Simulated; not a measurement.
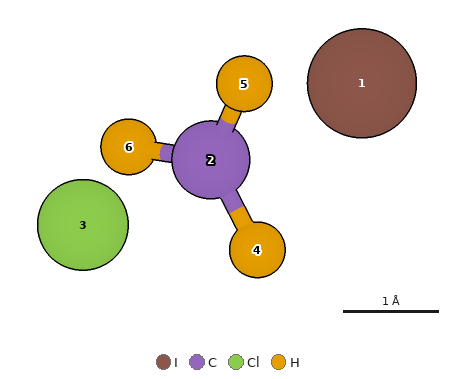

**Figure 1.** The input geometry (ball-and-stick view, seen at a tilt; atoms are numbered from 1 in the order of the input). Bond lengths as drawn: C–H 1.07 Å.

**CH3ClI (charge −1): geometry relaxation**

CH3ClI, charge −1, computed with RKS PBE0-D4/def2-SVP.

The input holds or restrains some coordinates. It belongs to a series of runs on one base structure; here: pulled along the bonds that form and break, towards end A. Figures and captions count atoms from 1; the log counts them from 0 in places.

## The input
```yaml
crystal:
  periodic: [false, false, false]
  atoms:
    - { symbol: I, position_ang: [-2.4585, -0.0829, 0.89] }
    - { symbol: C, position_ang: [0.0556, 0.0022, -0.0154] }
    - { symbol: Cl, position_ang: [2.2066, 0.0714, -0.8217] }
    - { symbol: H, position_ang: [0.1144, -1.0623, 0.0153] }
    - { symbol: H, position_ang: [-0.2779, 0.4958, -0.8998] }
    - { symbol: H, position_ang: [0.3598, 0.5758, 0.8315] }
total_charge: -1
basis:
  gaussian: { orbitals: def2-SVP }
hamiltonian:
  xc: pbe0
  dispersion: d4
relax:
  f_tol: 0.15
  max_steps: 25
  restrain:
    - { distance: [1, 2], at: 3.08, k: 30.0 }
    - { distance: [1, 0], at: 2.15, k: 30.0 }
output:
  orbitals: {}
```

Run on 1 thread of Intel Xeon (Sapphire Rapids), 64 GiB of memory available, shared host.

Launch command:
```bash
dft run input.yaml --threads 1 --pin off --max-ram 2048MiB --backend cpu --events-out ev --progress --plain --runs-dir out
```

## Log
```
The last accepted step is kept in [file] (removed where the run ends without a failure and the disk answers)
Engine: dft, x86_64-unknown-linux-gnu
Functional definition: PBE0
  parameter a = 0.25
  parameter kappa = 0.804
  parameter beta = 0.06672455060314922
  exchange = (1 - a)*pbe_x(kappa = kappa, mu = beta*pi^2/3) + a*exact_x
  correlation = pbe_c(beta = beta)
876 factors; integrals over basis functions are off by at most 4.4e-4 eV
mean field evaluation 1: about -21700.7899 eV, gradient 1.2e1 eV
mean field evaluation 2: about -21700.8600 eV, gradient 1.1e1 eV
mean field evaluation 4: about -21701.2080 eV, gradient 5.5e-1 eV
mean field evaluation 8: about -21701.2264 eV, gradient 5.5e-2 eV
mean field -21701.22644142 eV, -797.5053621028 hartree, gradient 4.7e-5 eV, S^2 0.000000; 0 other end points of the search recorded, 0 dependent functions left out
the calculation of the forces begins
reference -21701.22646279 eV, -797.5053628881 hartree; 26, 26 occupied and 47, 47 virtual orbitals, 876 factors
relax step   1: F+E_penalty+E_count = -21701.32290871 eV  Δ(F+E_penalty+E_count) = +0.000e0 eV  max|allowed force component| = 1.012e0 eV/Å  E_restraint = 13.27928101 eV  max|allowed force component, restraints' pulls added| = 3.571e1 eV/Å  Δτ_max = 0.0000 Å  (25 SCF iters, accepted)
  distance C 1 - Cl 2 = 2.2982 Å
  distance C 1 - I 0 = 2.6735 Å
these checks for a lower state are left out or cut short: starts, cluster_reference, orbital_swaps, neighbouring_geometries, increment
876 factors; integrals over basis functions are off by at most 4.7e-4 eV
mean field evaluation 16: about -21700.4962 eV, gradient 1.3e1 eV
mean field -21701.12914727 eV, -797.5017866086 hartree, gradient 1.2e-5 eV, S^2 0.000000; 0 other end points of the search recorded, 0 dependent functions left out
the calculation of the forces begins
reference -21701.12916863 eV, -797.5017873934 hartree; 26, 26 occupied and 47, 47 virtual orbitals, 876 factors
relax step   2: F+E_penalty+E_count = -21701.22455077 eV  Δ(F+E_penalty+E_count) = +9.836e-2 eV  max|allowed force component| = 1.504e-1 eV/Å  E_restraint = 4.07699753 eV  max|allowed force component, restraints' pulls added| = 1.988e1 eV/Å  Δτ_max = 0.1959 Å  (35 SCF iters, accepted)
  distance C 1 - Cl 2 = 2.6234 Å
  distance C 1 - I 0 = 2.4016 Å
these checks for a lower state are left out or cut short: starts, cluster_reference, orbital_swaps, neighbouring_geometries, increment
876 factors; integrals over basis functions are off by at most 5.0e-4 eV
mean field -21701.02449301 eV, -797.4979406353 hartree, gradient 1.5e-5 eV, S^2 0.000000; 0 other end points of the search recorded, 0 dependent functions left out
the calculation of the forces begins
reference -21701.02451355 eV, -797.4979413902 hartree; 26, 26 occupied and 47, 47 virtual orbitals, 876 factors
relax step   3: F+E_penalty+E_count = -21701.11762588 eV  Δ(F+E_penalty+E_count) = +1.069e-1 eV  max|allowed force component| = 1.753e0 eV/Å  E_restraint = 0.19020829 eV  max|allowed force component, restraints' pulls added| = 2.969e0 eV/Å  Δτ_max = 0.1949 Å  (34 SCF iters, accepted)
  distance C 1 - Cl 2 = 2.9698 Å
  distance C 1 - I 0 = 2.1734 Å
these checks for a lower state are left out or cut short: starts, cluster_reference, orbital_swaps, neighbouring_geometries, increment
876 factors; integrals over basis functions are off by at most 4.5e-4 eV
mean field evaluation 32: about -21701.0120 eV, gradient 2.0e0 eV
mean field -21701.04569403 eV, -797.4987197584 hartree, gradient 1.5e-5 eV, S^2 0.000000; 0 other end points of the search recorded, 0 dependent functions left out
the calculation of the forces begins
reference -21701.04571469 eV, -797.4987205177 hartree; 26, 26 occupied and 47, 47 virtual orbitals, 876 factors
relax step   4: F+E_penalty+E_count = -21701.13729415 eV  Δ(F+E_penalty+E_count) = -1.967e-2 eV  max|allowed force component| = 1.144e0 eV/Å  E_restraint = 0.00627002 eV  max|allowed force component, restraints' pulls added| = 3.313e-1 eV/Å  Δτ_max = 0.0863 Å  (30 SCF iters, accepted)
  distance C 1 - Cl 2 = 3.0651 Å
  distance C 1 - I 0 = 2.1640 Å
these checks for a lower state are left out or cut short: starts, cluster_reference, orbital_swaps, neighbouring_geometries, increment
876 factors; integrals over basis functions are off by at most 4.4e-4 eV
mean field -21701.05260612 eV, -797.4989737730 hartree, gradient 1.4e-5 eV, S^2 0.000000; 0 other end points of the search recorded, 0 dependent functions left out
the calculation of the forces begins
reference -21701.05262685 eV, -797.4989745351 hartree; 26, 26 occupied and 47, 47 virtual orbitals, 876 factors
relax step   5: F+E_penalty+E_count = -21701.14398268 eV  Δ(F+E_penalty+E_count) = -6.689e-3 eV  max|allowed force component| = 7.450e-1 eV/Å  E_restraint = 0.00566957 eV  max|allowed force component, restraints' pulls added| = 3.291e-2 eV/Å  Δτ_max = 0.0179 Å  (30 SCF iters, accepted)
  distance C 1 - Cl 2 = 3.0710 Å
  distance C 1 - I 0 = 2.1673 Å
```

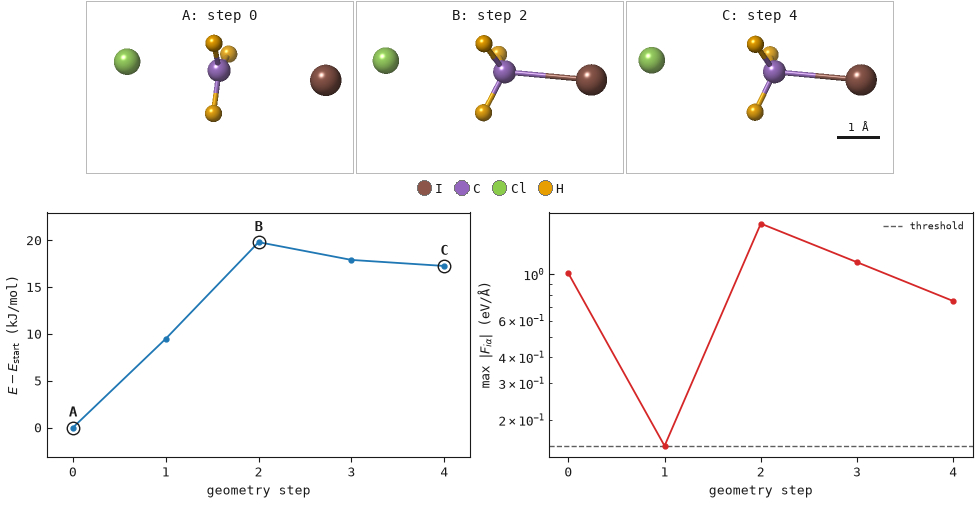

**Figure 2.** Frames of the restrained relaxation (ball-and-stick view, seen at a tilt) above the curves, on which the letters mark them (the first geometry is step 0 here and step 1 in the log).

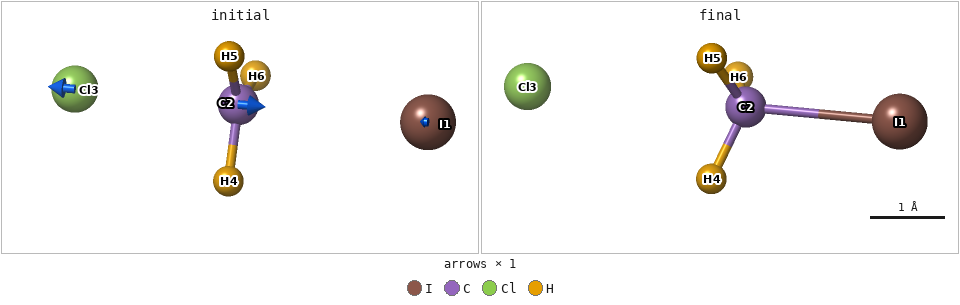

**Figure 3.** Before (left) and after (right) the restrained relaxation, at one scale (ball-and-stick view, seen at a tilt). The blue arrows give the displacements, at true length. The largest moves after the best rigid fit, 0.39 Å, are those of C2 and Cl3. By element the largest moves are C 0.39 Å, Cl 0.38 Å, I 0.12 Å, H 0.06 Å. Distances before and after: I1–C2 2.674 → 2.167 Å, C2–H4 1.067 → 1.093 Å. Among the angles that change: H4–C2–H5 120.2° → 109.7°. Over 4 geometry steps the energy rises by 17.3 kJ/mol. Largest force component: 1 eV/Å at the start, 0.74 eV/Å at the end. (Atoms are counted from 1 in the order of the input.)

```
876 factors; integrals over basis functions are off by at most 4.4e-4 eV
mean field -21701.05260612 eV, -797.4989737730 hartree, gradient 1.4e-5 eV, S^2 0.000000; 1 other end points of the search recorded, 0 dependent functions left out
the calculation of the forces begins
reference -21701.05262685 eV, -797.4989745351 hartree; 26, 26 occupied and 47, 47 virtual orbitals, 876 factors
Total energy: -21701.14400342 eV, -797.5023325619 hartree
Atom 0 at    -2.344241    -0.078639     0.858422 Å, force    -0.453151    -0.015645     0.165024 eV/Å
Atom 1 at    -0.309370    -0.009864     0.115745 Å, force     0.744999     0.025443    -0.279508 eV/Å
Atom 2 at     2.568601     0.083643    -0.951896 Å, force    -0.261614    -0.008482     0.097246 eV/Å
Atom 3 at     0.074896    -1.029337     0.023677 Å, force    -0.011522     0.012398     0.004028 eV/Å
Atom 4 at    -0.299151     0.477657    -0.863000 Å, force    -0.007166    -0.007743     0.018153 eV/Å
Atom 5 at     0.309265     0.556540     0.816951 Å, force    -0.011546    -0.005970    -0.004944 eV/Å
Dipole moment:    -2.382319    -0.078239     0.879831 e Å
```

## Trajectory as extended XYZ (Å, eV, eV/Å), 5 frames, from step=1 to step=5
```
6
Properties=species:S:1:pos:R:3:forces:R:3 step=1 energy=-21701.32291
I    -2.4585   -0.0829    0.8900   -0.2718  -0.0092   0.1103
C     0.0556    0.0022   -0.0154    1.0121   0.0441  -0.3613
Cl    2.2066    0.0714   -0.8217   -0.2506  -0.0048   0.1054
H     0.1144   -1.0623    0.0153   -0.1393  -0.6416   0.0680
H    -0.2779    0.4958   -0.8998   -0.3619   0.2805  -0.4776
H     0.3598    0.5758    0.8315    0.0115   0.3310   0.5551
6
Properties=species:S:1:pos:R:3:forces:R:3 step=2 energy=-21701.22455
I    -2.3870   -0.0805    0.8644   -0.0119  -0.0006   0.0239
C    -0.1281   -0.0039    0.0525    0.0407   0.0041  -0.0165
Cl    2.3276    0.0753   -0.8669   -0.0499  -0.0004   0.0254
H     0.1116   -1.0663    0.0164   -0.0040   0.1504  -0.0199
H    -0.2820    0.4975   -0.9021    0.0725  -0.0755   0.1052
H     0.3580    0.5778    0.8357   -0.0474  -0.0780  -0.1180
6
Properties=species:S:1:pos:R:3:forces:R:3 step=3 energy=-21701.11763
I    -2.3552   -0.0794    0.8543   -0.3396  -0.0118   0.1432
C    -0.3110   -0.0100    0.1196    1.7527   0.0598  -0.6573
Cl    2.4696    0.0799   -0.9197   -0.1246  -0.0038   0.0501
H     0.1135   -1.0442    0.0142   -0.4724   0.8193   0.1209
H    -0.2709    0.4874   -0.8859   -0.1419  -0.4079   0.8384
H     0.3539    0.5663    0.8174   -0.6741  -0.4556  -0.4953
6
Properties=species:S:1:pos:R:3:forces:R:3 step=4 energy=-21701.13729
I    -2.3513   -0.0792    0.8644   -0.3899  -0.0132   0.1251
C    -0.3215   -0.0101    0.1175    1.1443   0.0384  -0.3614
Cl    2.5518    0.0828   -0.9459   -0.2442  -0.0078   0.0891
H     0.0867   -1.0279    0.0190   -0.1753   0.1890   0.0520
H    -0.2825    0.4779   -0.8684   -0.1222  -0.0880   0.2098
H     0.3168    0.5566    0.8133   -0.2127  -0.1184  -0.1145
6
Properties=species:S:1:pos:R:3:forces:R:3 step=5 energy=-21701.14398
I    -2.3442   -0.0786    0.8584   -0.4532  -0.0156   0.1650
C    -0.3094   -0.0099    0.1157    0.7450   0.0254  -0.2795
Cl    2.5686    0.0836   -0.9519   -0.2616  -0.0085   0.0972
H     0.0749   -1.0293    0.0237   -0.0115   0.0124   0.0040
H    -0.2992    0.4777   -0.8630   -0.0072  -0.0077   0.0182
H     0.3093    0.5565    0.8170   -0.0115  -0.0060  -0.0049
```

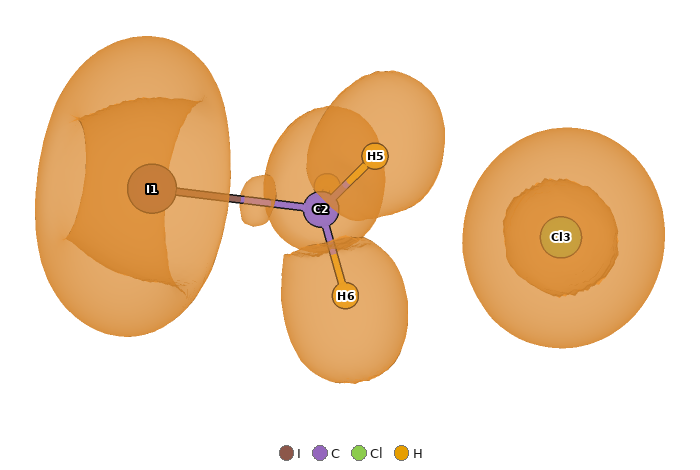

**Figure 4.** Isosurface of the electron localisation function at 0.75 (orange), seen at a tilt. Only the valence region is drawn (cores and ρ < 0.01 e/Å³ removed). Values along the shortest contacts: C2···Cl3 (3.07 Å): the ELF is only about 0.05 between them; a non-bonded, intermolecular contact. C–I (2.17 Å): the ELF peaks at about 0.85 between the atoms, which marks a shared electron pair.

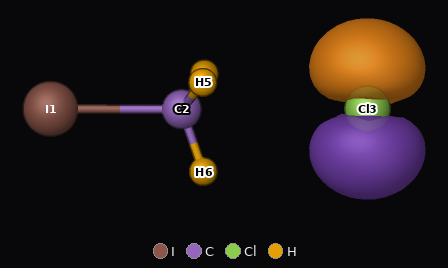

**Figure 5.** The HOMO at ±0.2 Å⁻³ᐟ² (orange and purple are the two phases), seen face on. Its energy is −0.46 eV.

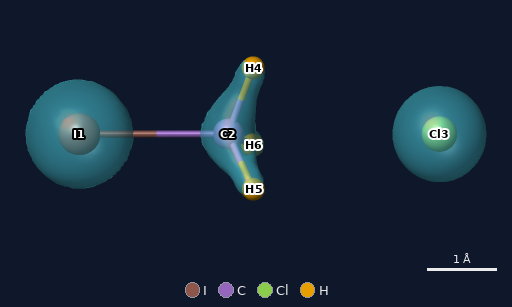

**Figure 6.** Isosurface of the total electron density at 1.5 e/Å³ (cyan), seen from the side. At this value the surface falls into three separate pieces. It is pinched off along the C···Cl (3.07 Å), C–I (2.17 Å) and Cl–H (2.90 Å) contacts. On the grid the lowest density along these lines, outside the cores, is 0.09 e/Å³ (C···Cl, 3.07 Å), 0.74 e/Å³ (C–I, 2.17 Å), 1.9 e/Å³ (C–H, 1.09 Å) and 0.08 e/Å³ (Cl–H, 2.90 Å).

## Summary

| quantity | value |
| --- | --- |
| outcome | converged under the restraints of the input |
| total energy | −21701.1440 eV |
| mean-field energy | −21701.0526 eV |
| largest force (length of the vector) at the end, held atoms and coordinates included | 0.796 eV/Å |
| wall time | 15 s |
| peak memory | 0.17 GiB |
